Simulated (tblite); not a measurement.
# Run report: C6H16AlNO, geometry relaxation

System: C6H16AlNO.
Method: GFN2-xTB geometry optimisation, gas phase (tblite 0.8.0).

It belongs to a series of runs on one base structure; here: H on C replaced by OCH3.

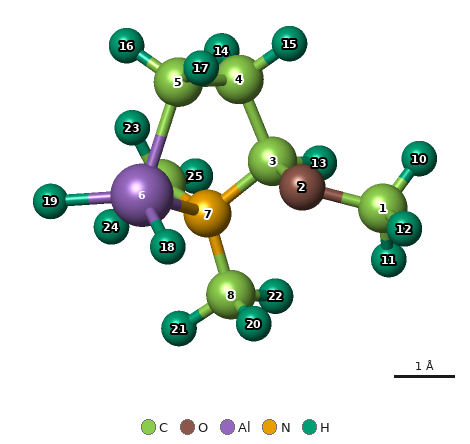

The structure as given in the input (ball-and-stick view, seen at a tilt; atoms are numbered from 1 in the order of the input). Sticks mark near contacts.

## Input file
```
{"job": {"kind": "relax", "xc": "GFN2-xTB", "basis": "xTB"}, "charge": 0, "multiplicity": 1}
C      2.545100    -0.571000     0.758400
O      1.306900     0.091600     0.795000
C      0.640900     0.062400    -0.403900
C      0.366600     1.490700    -0.807800
C     -0.396000     2.185700     0.281100
Al    -1.331400     0.616100     1.125700
N     -0.639600    -0.600600    -0.191200
C     -0.513200    -1.946200     0.286700
C     -1.540900    -0.467500    -1.309100
H      3.212600    -0.127900     0.030100
H      2.359800    -1.643400     0.571300
H      3.051300    -0.512100     1.760700
H      1.245500    -0.478000    -1.108900
H     -0.030500     1.567600    -1.813900
H      1.372300     1.987100    -0.836200
H     -1.202500     2.797800    -0.174300
H      0.220700     2.739500     0.995100
H     -0.789600     0.316600     2.588100
H     -2.911300     0.738400     1.029400
H     -0.030400    -2.060900     1.268100
H     -1.537200    -2.411300     0.295300
H      0.034500    -2.519800    -0.509400
H     -1.787700     0.620700    -1.405700
H     -2.498900    -0.950900    -0.984800
H     -1.158000    -0.900500    -2.230800
```

The first line tells a small driver script what to run in tblite; the rest is the geometry in Å.

Machine: 1 CPU thread, shared host.

Command:
```bash
OMP_NUM_THREADS=1 python <driver script> task.json out
```

## The program's output
```
step      E/eV     max force
  0    -790.26679    2.980
  1    -790.65968    2.173
  2    -790.86290    1.109
  3    -790.97479    0.746
  4    -791.03536    0.712
  5    -791.06801    0.489
  6    -791.09384    0.358
  7    -791.11885    0.339
  8    -791.13958    0.308
  9    -791.15482    0.355
 10    -791.16681    0.314
 11    -791.17624    0.266
 12    -791.18315    0.210
 13    -791.18886    0.252
 14    -791.19348    0.197
 15    -791.19644    0.103
 16    -791.19844    0.091
 17    -791.20020    0.124
 18    -791.20214    0.159
 19    -791.20443    0.156
 20    -791.20707    0.122
 21    -791.20997    0.125
 22    -791.21290    0.120
 23    -791.21549    0.120
 24    -791.21767    0.145
 25    -791.21955    0.149
 26    -791.22129    0.133
 27    -791.22316    0.098
 28    -791.22547    0.117
 29    -791.22846    0.136
 30    -791.23206    0.142
 31    -791.23557    0.139
 32    -791.23811    0.091
 33    -791.23965    0.085
 34    -791.24086    0.087
 35    -791.24222    0.100
 36    -791.24391    0.105
 37    -791.24588    0.099
 38    -791.24792    0.085
 39    -791.24998    0.098
 40    -791.25200    0.108
 41    -791.25373    0.100
 42    -791.25511    0.076
 43    -791.25632    0.076
 44    -791.25751    0.098
 45    -791.25877    0.093
 46    -791.26008    0.094
 47    -791.26134    0.070
 48    -791.26259    0.073
 49    -791.26391    0.081
 50    -791.26530    0.079
 51    -791.26670    0.074
 52    -791.26823    0.076
 53    -791.27013    0.109
 54    -791.27249    0.109
 55    -791.27515    0.114
 56    -791.27790    0.113
 57    -791.28092    0.124
 58    -791.28369    0.199
 59    -791.28879    0.242
 60    -791.29462    0.214
 61    -791.30601    0.152
 62    -791.30921    0.186
 63    -791.31514    0.153
 64    -791.32232    0.146
 65    -791.32447    0.122
 66    -791.32778    0.103
 67    -791.33179    0.121
 68    -791.33455    0.121
 69    -791.33677    0.102
 70    -791.33836    0.072
 71    -791.33988    0.088
 72    -791.34127    0.074
 73    -791.34262    0.079
 74    -791.34378    0.078
 75    -791.34485    0.072
 76    -791.34599    0.081
 77    -791.34731    0.076
 78    -791.34877    0.086
 79    -791.35030    0.100
 80    -791.35177    0.085
 81    -791.35295    0.060
 82    -791.35368    0.054
 83    -791.35418    0.053
 84    -791.35466    0.045
 85    -791.35543    0.062
 86    -791.35611    0.057
 87    -791.35668    0.043
 88    -791.35706    0.042
 89    -791.35745    0.055
 90    -791.35794    0.062
 91    -791.35845    0.055
 92    -791.35885    0.036
 93    -791.35916    0.034
 94    -791.35942    0.033
 95    -791.35962    0.022
 96    -791.35972    0.019
 97    -791.35977    0.014
 98    -791.35981    0.014
 99    -791.35986    0.018
100    -791.35992    0.021
101    -791.35996    0.016
102    -791.36000    0.013
103    -791.36003    0.011
104    -791.36006    0.013
105    -791.36009    0.013
106    -791.36012    0.013
107    -791.36015    0.015
108    -791.36018    0.015
109    -791.36022    0.014
110    -791.36026    0.013
111    -791.36028    0.012
112    -791.36030    0.010
```

## Trajectory as extended XYZ (Å, eV, eV/Å), 4 of the 113 frames kept, from step=0 to step=112
```
25
Properties=species:S:1:pos:R:3:forces:R:3 step=0 energy=-790.26679
C     2.5451   -0.5710    0.7584    0.1660  -0.6260   1.3910
O     1.3069    0.0916    0.7950    0.4850   0.0330   1.0910
C     0.6409    0.0624   -0.4039   -0.4910   0.1030  -0.3540
C     0.3666    1.4907   -0.8078    2.3840   1.3140  -0.4930
C    -0.3960    2.1857    0.2811   -1.9110  -0.5660   0.3220
Al   -1.3314    0.6161    1.1257   -0.6470   1.5320   2.4730
N    -0.6396   -0.6006   -0.1912   -0.0780   0.1230   0.3290
C    -0.5132   -1.9462    0.2867   -0.4110  -1.6500  -1.2930
C    -1.5409   -0.4675   -1.3091   -1.2210   0.2690   0.4280
H     3.2126   -0.1279    0.0301    0.1640   0.0000  -0.3190
H     2.3598   -1.6434    0.5713    0.3920   0.1680  -0.1990
H     3.0513   -0.5121    1.7607   -0.6820   0.1930  -0.7600
H     1.2455   -0.4780   -1.1089    0.3250  -0.4860  -1.0380
H    -0.0305    1.5676   -1.8139   -0.1700   0.0280  -0.0670
H     1.3723    1.9871   -0.8362   -0.2960  -0.4130  -0.3940
H    -1.2025    2.7978   -0.1743    0.7000   0.4890   0.2980
H     0.2207    2.7395    0.9951   -0.1100   0.2820  -0.6140
H    -0.7896    0.3166    2.5881   -0.1160  -0.4310  -0.3670
H    -2.9113    0.7384    1.0294    0.2410  -0.4640  -0.3030
H    -0.0304   -2.0609    1.2681   -0.2360   0.3650  -0.4170
H    -1.5372   -2.4113    0.2953    0.7870   0.4190   0.4350
H     0.0345   -2.5198   -0.5094    0.0020  -0.0230   0.6890
H    -1.7877    0.6207   -1.4057    0.1250  -0.8700  -0.1850
H    -2.4989   -0.9509   -0.9848    0.6030   0.2100  -0.5310
H    -1.1580   -0.9005   -2.2308   -0.0060   0.0020  -0.1220
25
Properties=species:S:1:pos:R:3:forces:R:3 step=37 energy=-791.24588
C     2.4705   -0.5353    0.8584    0.0550   0.0010   0.0340
O     1.1786    0.0076    0.7973    0.0290  -0.0350  -0.0490
C     0.5783    0.0472   -0.4727    0.0250   0.0360  -0.0230
C     0.4407    1.5267   -0.8378   -0.0050  -0.0050  -0.0410
C    -0.3852    2.2074    0.2761    0.0520   0.0010  -0.0200
Al   -1.1580    0.6850    1.3806   -0.0500  -0.0360   0.0550
N    -0.7269   -0.5636   -0.2523    0.0400  -0.0020  -0.0120
C    -0.6027   -1.9270    0.2314   -0.0190  -0.0430  -0.0200
C    -1.6018   -0.4954   -1.4095   -0.0010  -0.0020   0.0160
H     3.1649    0.0079    0.2080   -0.0050   0.0180  -0.0120
H     2.4758   -1.5969    0.5791    0.0120   0.0100  -0.0120
H     2.8006   -0.4348    1.8880    0.0020   0.0020   0.0860
H     1.1725   -0.5159   -1.2227   -0.0290   0.0020   0.0610
H    -0.0148    1.6343   -1.8219   -0.0320  -0.0210  -0.0180
H     1.4537    1.9384   -0.9017   -0.0330  -0.0220  -0.0270
H    -1.0463    2.9565   -0.1761   -0.0090  -0.0190   0.0040
H     0.3033    2.7956    0.8992    0.0170   0.0560   0.0000
H    -0.5552    0.2025    2.7337    0.0020   0.0140  -0.0180
H    -2.6794    0.3399    1.2092   -0.0190   0.0000   0.0420
H     0.0048   -1.9318    1.1334    0.0090  -0.0050   0.0020
H    -1.5898   -2.2880    0.5065   -0.0990  -0.0010   0.0070
H    -0.1695   -2.6000   -0.5150    0.0500  -0.0040  -0.0770
H    -1.9494    0.5282   -1.5310    0.0070   0.0090  -0.0250
H    -2.4703   -1.1234   -1.2282   -0.0510   0.0160   0.0320
H    -1.1053   -0.8407   -2.3229    0.0510   0.0290   0.0140
25
Properties=species:S:1:pos:R:3:forces:R:3 step=75 energy=-791.34485
C     2.3995   -0.2702    1.0585   -0.0040  -0.0140  -0.0070
O     1.0160   -0.1830    0.8353   -0.0060   0.0030   0.0010
C     0.5426   -0.1079   -0.4924   -0.0100  -0.0100   0.0110
C     0.5188    1.3664   -0.8978    0.0090  -0.0200   0.0280
C    -0.2506    2.1221    0.2079   -0.0390  -0.0090   0.0410
Al   -0.8087    0.6525    1.5494    0.0280   0.0060  -0.0050
N    -0.7955   -0.6384   -0.3081   -0.0230  -0.0010   0.0010
C    -0.7441   -2.0619   -0.0095   -0.0130   0.0230   0.0020
C    -1.7102   -0.3962   -1.4114   -0.0050   0.0110   0.0000
H     2.9415    0.5965    0.6690   -0.0430  -0.0140  -0.0240
H     2.7998   -1.1864    0.6089    0.0410   0.0060  -0.0140
H     2.5232   -0.3088    2.1388    0.0050   0.0110   0.0220
H     1.1584   -0.7350   -1.1719    0.0140   0.0190   0.0070
H     0.0901    1.4832   -1.8945    0.0290  -0.0110   0.0220
H     1.5575    1.7007   -0.9483    0.0360   0.0100  -0.0620
H    -1.1001    2.6586   -0.2334   -0.0090  -0.0090  -0.0580
H     0.3930    2.9271    0.5893   -0.0410  -0.0430   0.0310
H    -0.1131    0.3994    2.9346   -0.0040   0.0160  -0.0350
H    -2.3306    0.2944    1.5984    0.0060  -0.0310  -0.0080
H    -0.1182   -2.2281    0.8656    0.0030  -0.0150  -0.0280
H    -1.7454   -2.4131    0.2297   -0.0110   0.0280   0.0010
H    -0.3529   -2.6365   -0.8599   -0.0020  -0.0030   0.0260
H    -1.9384    0.6639   -1.4706    0.0170   0.0050  -0.0040
H    -2.6407   -0.9237   -1.2127   -0.0010   0.0150   0.0350
H    -1.3028   -0.7514   -2.3661    0.0240   0.0250   0.0190
25
Properties=species:S:1:pos:R:3:forces:R:3 step=112 energy=-791.36030
C     2.4032   -0.2215    1.0704    0.0000   0.0030  -0.0020
O     1.0170   -0.2357    0.8413    0.0000  -0.0040   0.0010
C     0.5550   -0.1429   -0.4902    0.0010  -0.0010   0.0030
C     0.5492    1.3320   -0.8904   -0.0010  -0.0010   0.0010
C    -0.2732    2.0765    0.1864    0.0000   0.0050   0.0000
Al   -0.7956    0.6189    1.5527   -0.0020   0.0020   0.0010
N    -0.7946   -0.6418   -0.3158    0.0010  -0.0010  -0.0040
C    -0.7954   -2.0681   -0.0334   -0.0020   0.0040   0.0000
C    -1.7076   -0.3569   -1.4096    0.0010  -0.0020  -0.0020
H     2.8744    0.6821    0.6762    0.0010   0.0020  -0.0030
H     2.8765   -1.1032    0.6217   -0.0030  -0.0010   0.0060
H     2.5282   -0.2431    2.1513   -0.0020  -0.0030  -0.0010
H     1.1675   -0.7764   -1.1666    0.0020   0.0090  -0.0020
H     0.1557    1.4471   -1.9011   -0.0020  -0.0060  -0.0040
H     1.5870    1.6742   -0.9157    0.0040  -0.0010   0.0010
H    -1.0935    2.6212   -0.2982   -0.0010   0.0010   0.0030
H     0.3497    2.8734    0.6151   -0.0020   0.0000   0.0000
H    -0.0581    0.5255    2.9331    0.0040  -0.0020  -0.0030
H    -2.2735    0.1174    1.6599    0.0000   0.0000   0.0020
H    -0.1397   -2.2770    0.8095    0.0000   0.0040  -0.0040
H    -1.8031   -2.3662    0.2478    0.0020  -0.0100   0.0020
H    -0.4703   -2.6527   -0.9036   -0.0050   0.0000   0.0020
H    -1.8932    0.7110   -1.4652    0.0050   0.0000  -0.0010
H    -2.6559   -0.8462   -1.1989   -0.0030   0.0020   0.0070
H    -1.3207   -0.7237   -2.3676    0.0040   0.0000  -0.0030
```

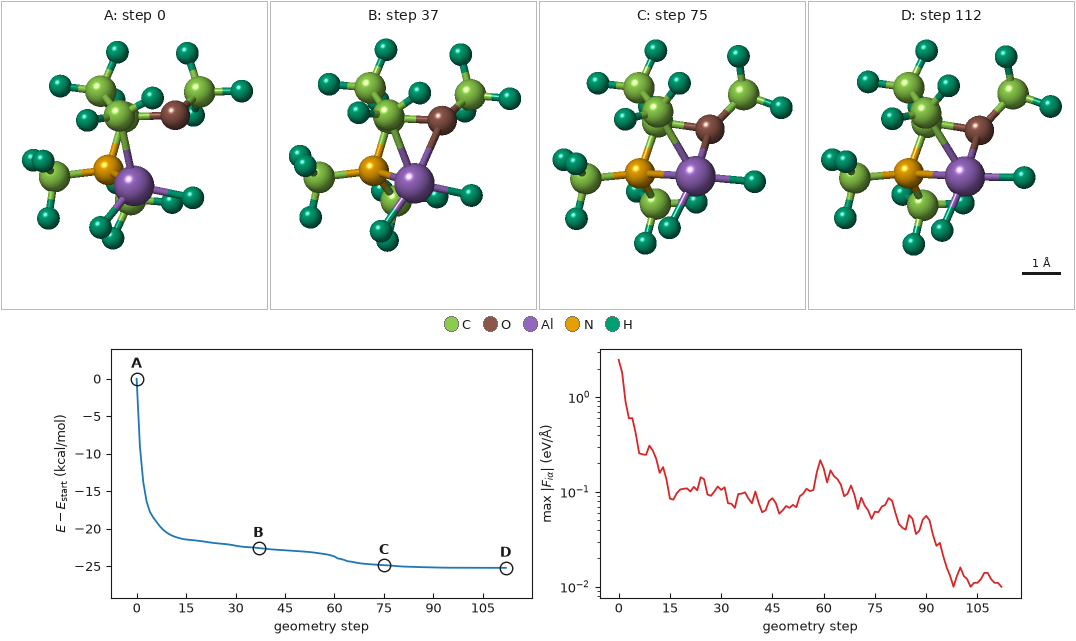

Frames of the relaxation (ball-and-stick view, seen at a tilt) above the curves, on which the letters mark them (steps are counted from 0).

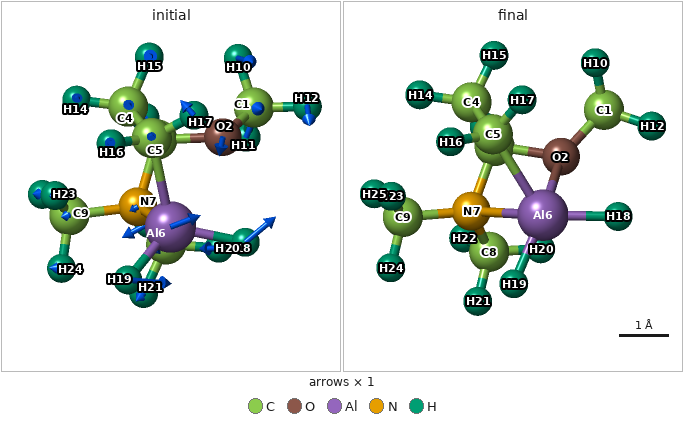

Before (left) and after (right) the relaxation, at one scale (ball-and-stick view, seen at a tilt). The blue arrows give the displacements, at true length. The largest move after the best rigid fit is that of H10, 1.09 Å. By element the largest moves are H 1.09 Å, Al 0.68 Å, C 0.50 Å, O 0.43 Å, N 0.20 Å. Among the contacts that change: O2–Al6 2.710 → 2.126 Å, Al6–N7 1.922 → 2.254 Å, C5–Al6 2.013 → 2.065 Å, C4–C5 1.500 → 1.546 Å. Among the angles that change: N7–Al6–H19 111.4° → 83.0°, N7–Al6–H18 112.9° → 134.1°, Al6–N7–C9 104.3° → 120.9°. Over 112 geometry steps the energy falls by 25.2 kcal/mol. The largest force component goes from 2.5 to 0.01 eV/Å. (Atoms are counted from 1 in the order of the input.)

## Key numbers

```json
{"quantity": "outcome", "value": "converged"}
{"quantity": "total energy", "value": "−791.3603 eV"}
{"quantity": "wall time", "value": "2 s"}
{"quantity": "peak memory", "value": "0.18 GiB"}
```

Hardware: one thread of Arm Neoverse N1. The machine was shared with other jobs.
